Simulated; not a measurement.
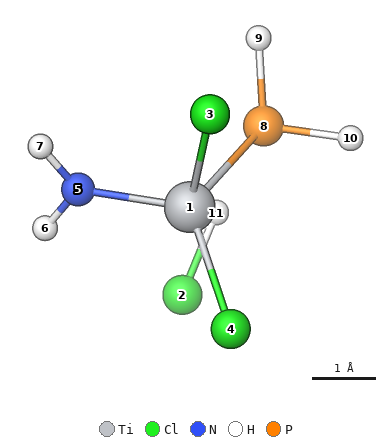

The input geometry (ball-and-stick view, seen at a tilt; atoms are numbered from 1 in the order of the input). Sticks mark near contacts. Bond lengths as drawn: Cl–H 1.46 Å, Cl–Ti 2.19 to 2.21 Å, H–N 1.03 Å, H–P 1.43 Å, N–Ti 1.85 Å and P–Ti 2.55 Å.

Molecular dynamics, with input and output: TiPNH₅Cl₃ (part 1 of 3)

TiPNH₅Cl₃, computed with RKS PBE/def2-SVP.

It belongs to a series of runs on one base structure; here: dynamics from the highest image of the converged band. Figures and captions count atoms from 1; the log counts them from 0 in places.

Input:
```yaml
crystal:
  periodic: [false, false, false]
  atoms:
    - { symbol: Ti, position_ang: [0.244893, -0.447459, -0.301746] }
    - { symbol: Cl, position_ang: [-0.656835, -0.628777, 2.375757] }
    - { symbol: Cl, position_ang: [1.287787, -0.722553, -2.209425] }
    - { symbol: Cl, position_ang: [0.127791, 1.734232, 0.061769] }
    - { symbol: "N", position_ang: [-1.303595, -1.414991, -0.606005] }
    - { symbol: H, position_ang: [-2.094007, -1.401801, 0.050331] }
    - { symbol: H, position_ang: [-1.532191, -1.909386, -1.476052] }
    - { symbol: P, position_ang: [1.678041, -2.085987, 1.026689] }
    - { symbol: H, position_ang: [2.19709, -3.105269, 0.164276] }
    - { symbol: H, position_ang: [2.891858, -1.365628, 1.274999] }
    - { symbol: H, position_ang: [0.339568, -1.68098, 2.206207] }
basis:
  gaussian: { orbitals: def2-SVP }
hamiltonian:
  xc: pbe
md:
  timestep: 0.5
  n_steps: 200
  ensemble: nve
  temperature: 300.0
  initial_velocities: maxwell_boltzmann
  seed: 7207
```

Machine: 4 threads of Arm Neoverse V1, 24 GiB of memory available, shared host.

Command:
```bash
dft run input.yaml --threads 4 --pin off --max-ram 5120MiB --backend cpu --events-out ev --progress --plain --runs-dir out
```

Output:
```
Engine: dft, aarch64-unknown-linux-gnu
Functional definition: PBE
  parameter kappa = 0.804
  parameter beta = 0.06672455060314922
  exchange = pbe_x(kappa = kappa, mu = beta*pi^2/3)
  correlation = pbe_c(beta = beta)
1634 factors; their error is unknown
mean field evaluation 1: about -71492.6850 eV, gradient 6.7e1 eV
mean field evaluation 2: about -71406.6687 eV, gradient 1.7e2 eV
mean field evaluation 4: about -71450.8087 eV, gradient 1.7e2 eV
mean field evaluation 8: about -71502.2960 eV, gradient 1.5e-2 eV
mean field -71502.23213166 eV, -2627.6585648850 hartree, gradient 1.6e-5 eV, S^2 0.000000; 0 other end points of the search recorded, 0 dependent functions left out
the calculation of the forces begins
reference -71502.23222525 eV, -2627.6585683243 hartree; 50, 50 occupied and 92, 92 virtual orbitals, 1634 factors
md step     0: t =     0.00 fs  T =   300.0 K  F+E_penalty+E_count = -71502.23213166 eV  E_kin = 0.349002 eV  conserved = -71501.88312967 eV  (53 SCF iters)
these checks for a lower state are left out or cut short: starts, cluster_reference, orbital_swaps, neighbouring_geometries, increment
1634 factors; their error is unknown
mean field evaluation 16: about -71502.2300 eV, gradient 1.4e-1 eV
mean field -71502.23007993 eV, -2627.6584894851 hartree, gradient 2.1e-5 eV, S^2 0.000000; 0 other end points of the search recorded, 0 dependent functions left out
the calculation of the forces begins
reference -71502.23017351 eV, -2627.6584929242 hartree; 50, 50 occupied and 92, 92 virtual orbitals, 1634 factors
md step     1: t =     0.50 fs  T =   298.3 K  F+E_penalty+E_count = -71502.23007993 eV  E_kin = 0.346978 eV  conserved = -71501.88310196 eV  (34 SCF iters)
[... from here on the SCF iterations and repeated set-up lines of each step are left out, up to the last step ...]
md step     2: t =     1.00 fs  T =   293.3 K  F+E_penalty+E_count = -71502.22430369 eV  E_kin = 0.341262 eV  conserved = -71501.88304158 eV  (33 SCF iters)
md step     3: t =     1.50 fs  T =   286.0 K  F+E_penalty+E_count = -71502.21573148 eV  E_kin = 0.332765 eV  conserved = -71501.88296685 eV  (34 SCF iters)
md step     4: t =     2.00 fs  T =   277.3 K  F+E_penalty+E_count = -71502.20553669 eV  E_kin = 0.322640 eV  conserved = -71501.88289631 eV  (34 SCF iters)
md step     5: t =     2.50 fs  T =   268.2 K  F+E_penalty+E_count = -71502.19484327 eV  E_kin = 0.311999 eV  conserved = -71501.88284422 eV  (34 SCF iters)
md step     6: t =     3.00 fs  T =   259.3 K  F+E_penalty+E_count = -71502.18450621 eV  E_kin = 0.301691 eV  conserved = -71501.88281549 eV  (34 SCF iters)
md step     7: t =     3.50 fs  T =   251.2 K  F+E_penalty+E_count = -71502.17502570 eV  E_kin = 0.292218 eV  conserved = -71501.88280760 eV  (34 SCF iters)
md step     8: t =     4.00 fs  T =   243.9 K  F+E_penalty+E_count = -71502.16657859 eV  E_kin = 0.283765 eV  conserved = -71501.88281391 eV  (34 SCF iters)
md step     9: t =     4.50 fs  T =   237.5 K  F+E_penalty+E_count = -71502.15911436 eV  E_kin = 0.276287 eV  conserved = -71501.88282733 eV  (33 SCF iters)
md step    10: t =     5.00 fs  T =   231.8 K  F+E_penalty+E_count = -71502.15245671 eV  E_kin = 0.269613 eV  conserved = -71501.88284358 eV  (35 SCF iters)
md step    11: t =     5.50 fs  T =   226.5 K  F+E_penalty+E_count = -71502.14637061 eV  E_kin = 0.263510 eV  conserved = -71501.88286097 eV  (35 SCF iters)
md step    12: t =     6.00 fs  T =   221.5 K  F+E_penalty+E_count = -71502.14058900 eV  E_kin = 0.257709 eV  conserved = -71501.88287966 eV  (35 SCF iters)
md step    13: t =     6.50 fs  T =   216.5 K  F+E_penalty+E_count = -71502.13481233 eV  E_kin = 0.251912 eV  conserved = -71501.88289999 eV  (35 SCF iters)
md step    14: t =     7.00 fs  T =   211.3 K  F+E_penalty+E_count = -71502.12870760 eV  E_kin = 0.245787 eV  conserved = -71501.88292052 eV  (35 SCF iters)
md step    15: t =     7.50 fs  T =   205.4 K  F+E_penalty+E_count = -71502.12193449 eV  E_kin = 0.238997 eV  conserved = -71501.88293740 eV  (35 SCF iters)
md step    16: t =     8.00 fs  T =   198.8 K  F+E_penalty+E_count = -71502.11421299 eV  E_kin = 0.231269 eV  conserved = -71501.88294399 eV  (35 SCF iters)
md step    17: t =     8.50 fs  T =   191.3 K  F+E_penalty+E_count = -71502.10542899 eV  E_kin = 0.222496 eV  conserved = -71501.88293335 eV  (35 SCF iters)
md step    18: t =     9.00 fs  T =   183.0 K  F+E_penalty+E_count = -71502.09574346 eV  E_kin = 0.212842 eV  conserved = -71501.88290171 eV  (35 SCF iters)
md step    19: t =     9.50 fs  T =   174.3 K  F+E_penalty+E_count = -71502.08565065 eV  E_kin = 0.202799 eV  conserved = -71501.88285164 eV  (35 SCF iters)
md step    20: t =    10.00 fs  T =   166.0 K  F+E_penalty+E_count = -71502.07593166 eV  E_kin = 0.193137 eV  conserved = -71501.88279442 eV  (35 SCF iters)
md step    21: t =    10.50 fs  T =   158.8 K  F+E_penalty+E_count = -71502.06747679 eV  E_kin = 0.184729 eV  conserved = -71501.88274750 eV  (35 SCF iters)
md step    22: t =    11.00 fs  T =   153.3 K  F+E_penalty+E_count = -71502.06101308 eV  E_kin = 0.178285 eV  conserved = -71501.88272846 eV  (35 SCF iters)
md step    23: t =    11.50 fs  T =   149.6 K  F+E_penalty+E_count = -71502.05683260 eV  E_kin = 0.174085 eV  conserved = -71501.88274726 eV  (35 SCF iters)
md step    24: t =    12.00 fs  T =   147.7 K  F+E_penalty+E_count = -71502.05464021 eV  E_kin = 0.171840 eV  conserved = -71501.88280045 eV  (35 SCF iters)
md step    25: t =    12.50 fs  T =   146.8 K  F+E_penalty+E_count = -71502.05360326 eV  E_kin = 0.170731 eV  conserved = -71501.88287228 eV  (35 SCF iters)
md step    26: t =    13.00 fs  T =   145.8 K  F+E_penalty+E_count = -71502.05259511 eV  E_kin = 0.169654 eV  conserved = -71501.88294102 eV  (35 SCF iters)
md step    27: t =    13.50 fs  T =   144.0 K  F+E_penalty+E_count = -71502.05053912 eV  E_kin = 0.167553 eV  conserved = -71501.88298588 eV  (35 SCF iters)
md step    28: t =    14.00 fs  T =   140.7 K  F+E_penalty+E_count = -71502.04672949 eV  E_kin = 0.163735 eV  conserved = -71501.88299491 eV  (35 SCF iters)
md step    29: t =    14.50 fs  T =   135.9 K  F+E_penalty+E_count = -71502.04102052 eV  E_kin = 0.158054 eV  conserved = -71501.88296678 eV  (35 SCF iters)
md step    30: t =    15.00 fs  T =   129.7 K  F+E_penalty+E_count = -71502.03384531 eV  E_kin = 0.150934 eV  conserved = -71501.88291114 eV  (24 SCF iters)
md step    31: t =    15.50 fs  T =   123.1 K  F+E_penalty+E_count = -71502.02607426 eV  E_kin = 0.143231 eV  conserved = -71501.88284303 eV  (35 SCF iters)
md step    32: t =    16.00 fs  T =   116.9 K  F+E_penalty+E_count = -71502.01877536 eV  E_kin = 0.135996 eV  conserved = -71501.88277985 eV  (35 SCF iters)
md step    33: t =    16.50 fs  T =   111.9 K  F+E_penalty+E_count = -71502.01294213 eV  E_kin = 0.130207 eV  conserved = -71501.88273561 eV  (35 SCF iters)
md step    34: t =    17.00 fs  T =   108.8 K  F+E_penalty+E_count = -71502.00926605 eV  E_kin = 0.126547 eV  conserved = -71501.88271888 eV  (35 SCF iters)
md step    35: t =    17.50 fs  T =   107.7 K  F+E_penalty+E_count = -71502.00800592 eV  E_kin = 0.125276 eV  conserved = -71501.88273001 eV  (35 SCF iters)
md step    36: t =    18.00 fs  T =   108.5 K  F+E_penalty+E_count = -71502.00898534 eV  E_kin = 0.126224 eV  conserved = -71501.88276169 eV  (35 SCF iters)
md step    37: t =    18.50 fs  T =   110.8 K  F+E_penalty+E_count = -71502.01170562 eV  E_kin = 0.128903 eV  conserved = -71501.88280285 eV  (35 SCF iters)
md step    38: t =    19.00 fs  T =   114.0 K  F+E_penalty+E_count = -71502.01551724 eV  E_kin = 0.132674 eV  conserved = -71501.88284346 eV  (35 SCF iters)
md step    39: t =    19.50 fs  T =   117.7 K  F+E_penalty+E_count = -71502.01977336 eV  E_kin = 0.136894 eV  conserved = -71501.88287906 eV  (35 SCF iters)
md step    40: t =    20.00 fs  T =   121.2 K  F+E_penalty+E_count = -71502.02390135 eV  E_kin = 0.140990 eV  conserved = -71501.88291108 eV  (35 SCF iters)
md step    41: t =    20.50 fs  T =   124.2 K  F+E_penalty+E_count = -71502.02738579 eV  E_kin = 0.144443 eV  conserved = -71501.88294282 eV  (35 SCF iters)
md step    42: t =    21.00 fs  T =   126.1 K  F+E_penalty+E_count = -71502.02971967 eV  E_kin = 0.146745 eV  conserved = -71501.88297471 eV  (35 SCF iters)
md step    43: t =    21.50 fs  T =   126.7 K  F+E_penalty+E_count = -71502.03040481 eV  E_kin = 0.147405 eV  conserved = -71501.88299987 eV  (35 SCF iters)
md step    44: t =    22.00 fs  T =   125.5 K  F+E_penalty+E_count = -71502.02905555 eV  E_kin = 0.146049 eV  conserved = -71501.88300704 eV  (24 SCF iters)
md step    45: t =    22.50 fs  T =   122.6 K  F+E_penalty+E_count = -71502.02557441 eV  E_kin = 0.142589 eV  conserved = -71501.88298541 eV  (35 SCF iters)
md step    46: t =    23.00 fs  T =   118.1 K  F+E_penalty+E_count = -71502.02031279 eV  E_kin = 0.137381 eV  conserved = -71501.88293216 eV  (35 SCF iters)
md step    47: t =    23.50 fs  T =   112.8 K  F+E_penalty+E_count = -71502.01411249 eV  E_kin = 0.131257 eV  conserved = -71501.88285526 eV  (34 SCF iters)
md step    48: t =    24.00 fs  T =   107.8 K  F+E_penalty+E_count = -71502.00817857 eV  E_kin = 0.125406 eV  conserved = -71501.88277241 eV  (35 SCF iters)
md step    49: t =    24.50 fs  T =   104.1 K  F+E_penalty+E_count = -71502.00380379 eV  E_kin = 0.121099 eV  conserved = -71501.88270529 eV  (35 SCF iters)
md step    50: t =    25.00 fs  T =   102.6 K  F+E_penalty+E_count = -71502.00202933 eV  E_kin = 0.119356 eV  conserved = -71501.88267366 eV  (35 SCF iters)
md step    51: t =    25.50 fs  T =   103.7 K  F+E_penalty+E_count = -71502.00334436 eV  E_kin = 0.120657 eV  conserved = -71501.88268740 eV  (36 SCF iters)
md step    52: t =    26.00 fs  T =   107.3 K  F+E_penalty+E_count = -71502.00752658 eV  E_kin = 0.124782 eV  conserved = -71501.88274493 eV  (35 SCF iters)
md step    53: t =    26.50 fs  T =   112.5 K  F+E_penalty+E_count = -71502.01367021 eV  E_kin = 0.130838 eV  conserved = -71501.88283194 eV  (35 SCF iters)
md step    54: t =    27.00 fs  T =   118.2 K  F+E_penalty+E_count = -71502.02040652 eV  E_kin = 0.137480 eV  conserved = -71501.88292652 eV  (35 SCF iters)
md step    55: t =    27.50 fs  T =   123.1 K  F+E_penalty+E_count = -71502.02625412 eV  E_kin = 0.143250 eV  conserved = -71501.88300411 eV  (35 SCF iters)
md step    56: t =    28.00 fs  T =   126.3 K  F+E_penalty+E_count = -71502.03000457 eV  E_kin = 0.146960 eV  conserved = -71501.88304480 eV  (35 SCF iters)
md step    57: t =    28.50 fs  T =   127.2 K  F+E_penalty+E_count = -71502.03102910 eV  E_kin = 0.147989 eV  conserved = -71501.88304020 eV  (35 SCF iters)
md step    58: t =    29.00 fs  T =   125.9 K  F+E_penalty+E_count = -71502.02941010 eV  E_kin = 0.146415 eV  conserved = -71501.88299529 eV  (42 SCF iters)
md step    59: t =    29.50 fs  T =   122.9 K  F+E_penalty+E_count = -71502.02586129 eV  E_kin = 0.142935 eV  conserved = -71501.88292603 eV  (35 SCF iters)
md step    60: t =    30.00 fs  T =   119.2 K  F+E_penalty+E_count = -71502.02147530 eV  E_kin = 0.138622 eV  conserved = -71501.88285326 eV  (35 SCF iters)
md step    61: t =    30.50 fs  T =   115.7 K  F+E_penalty+E_count = -71502.01740122 eV  E_kin = 0.134606 eV  conserved = -71501.88279472 eV  (33 SCF iters)
md step    62: t =    31.00 fs  T =   113.3 K  F+E_penalty+E_count = -71502.01457315 eV  E_kin = 0.131814 eV  conserved = -71501.88275893 eV  (35 SCF iters)
md step    63: t =    31.50 fs  T =   112.5 K  F+E_penalty+E_count = -71502.01357152 eV  E_kin = 0.130825 eV  conserved = -71501.88274604 eV  (35 SCF iters)
md step    64: t =    32.00 fs  T =   113.4 K  F+E_penalty+E_count = -71502.01461787 eV  E_kin = 0.131867 eV  conserved = -71501.88275112 eV  (35 SCF iters)
md step    65: t =    32.50 fs  T =   115.9 K  F+E_penalty+E_count = -71502.01764917 eV  E_kin = 0.134881 eV  conserved = -71501.88276819 eV  (35 SCF iters)
md step    66: t =    33.00 fs  T =   120.0 K  F+E_penalty+E_count = -71502.02240492 eV  E_kin = 0.139611 eV  conserved = -71501.88279397 eV  (35 SCF iters)
md step    67: t =    33.50 fs  T =   125.2 K  F+E_penalty+E_count = -71502.02848135 eV  E_kin = 0.145654 eV  conserved = -71501.88282739 eV  (35 SCF iters)
md step    68: t =    34.00 fs  T =   131.1 K  F+E_penalty+E_count = -71502.03535040 eV  E_kin = 0.152482 eV  conserved = -71501.88286815 eV  (35 SCF iters)
md step    69: t =    34.50 fs  T =   137.1 K  F+E_penalty+E_count = -71502.04236487 eV  E_kin = 0.159450 eV  conserved = -71501.88291494 eV  (35 SCF iters)
md step    70: t =    35.00 fs  T =   142.5 K  F+E_penalty+E_count = -71502.04878030 eV  E_kin = 0.165816 eV  conserved = -71501.88296382 eV  (34 SCF iters)
md step    71: t =    35.50 fs  T =   146.8 K  F+E_penalty+E_count = -71502.05381939 eV  E_kin = 0.170812 eV  conserved = -71501.88300734 eV  (34 SCF iters)
md step    72: t =    36.00 fs  T =   149.4 K  F+E_penalty+E_count = -71502.05679095 eV  E_kin = 0.173755 eV  conserved = -71501.88303559 eV  (35 SCF iters)
md step    73: t =    36.50 fs  T =   149.8 K  F+E_penalty+E_count = -71502.05725179 eV  E_kin = 0.174214 eV  conserved = -71501.88303753 eV  (35 SCF iters)
md step    74: t =    37.00 fs  T =   148.0 K  F+E_penalty+E_count = -71502.05517789 eV  E_kin = 0.172172 eV  conserved = -71501.88300548 eV  (35 SCF iters)
md step    75: t =    37.50 fs  T =   144.5 K  F+E_penalty+E_count = -71502.05108272 eV  E_kin = 0.168143 eV  conserved = -71501.88293930 eV  (35 SCF iters)
md step    76: t =    38.00 fs  T =   140.3 K  F+E_penalty+E_count = -71502.04601473 eV  E_kin = 0.163166 eV  conserved = -71501.88284915 eV  (35 SCF iters)
md step    77: t =    38.50 fs  T =   136.4 K  F+E_penalty+E_count = -71502.04138844 eV  E_kin = 0.158632 eV  conserved = -71501.88275647 eV  (35 SCF iters)
md step    78: t =    39.00 fs  T =   134.1 K  F+E_penalty+E_count = -71502.03865324 eV  E_kin = 0.155966 eV  conserved = -71501.88268709 eV  (35 SCF iters)
md step    79: t =    39.50 fs  T =   134.3 K  F+E_penalty+E_count = -71502.03888999 eV  E_kin = 0.156227 eV  conserved = -71501.88266284 eV  (35 SCF iters)
md step    80: t =    40.00 fs  T =   137.3 K  F+E_penalty+E_count = -71502.04247435 eV  E_kin = 0.159782 eV  conserved = -71501.88269222 eV  (35 SCF iters)
md step    81: t =    40.50 fs  T =   142.8 K  F+E_penalty+E_count = -71502.04894593 eV  E_kin = 0.166179 eV  conserved = -71501.88276649 eV  (35 SCF iters)
md step    82: t =    41.00 fs  T =   149.8 K  F+E_penalty+E_count = -71502.05714317 eV  E_kin = 0.174280 eV  conserved = -71501.88286349 eV  (35 SCF iters)
md step    83: t =    41.50 fs  T =   157.0 K  F+E_penalty+E_count = -71502.06554888 eV  E_kin = 0.182594 eV  conserved = -71501.88295507 eV  (42 SCF iters)
md step    84: t =    42.00 fs  T =   163.1 K  F+E_penalty+E_count = -71502.07271639 eV  E_kin = 0.189697 eV  conserved = -71501.88301931 eV  (35 SCF iters)
md step    85: t =    42.50 fs  T =   167.3 K  F+E_penalty+E_count = -71502.07761903 eV  E_kin = 0.194575 eV  conserved = -71501.88304449 eV  (35 SCF iters)
md step    86: t =    43.00 fs  T =   169.2 K  F+E_penalty+E_count = -71502.07983552 eV  E_kin = 0.196804 eV  conserved = -71501.88303151 eV  (35 SCF iters)
md step    87: t =    43.50 fs  T =   169.0 K  F+E_penalty+E_count = -71502.07954709 eV  E_kin = 0.196557 eV  conserved = -71501.88298980 eV  (35 SCF iters)
md step    88: t =    44.00 fs  T =   167.2 K  F+E_penalty+E_count = -71502.07739261 eV  E_kin = 0.194460 eV  conserved = -71501.88293290 eV  (35 SCF iters)
md step    89: t =    44.50 fs  T =   164.5 K  F+E_penalty+E_count = -71502.07425170 eV  E_kin = 0.191376 eV  conserved = -71501.88287530 eV  (35 SCF iters)
```
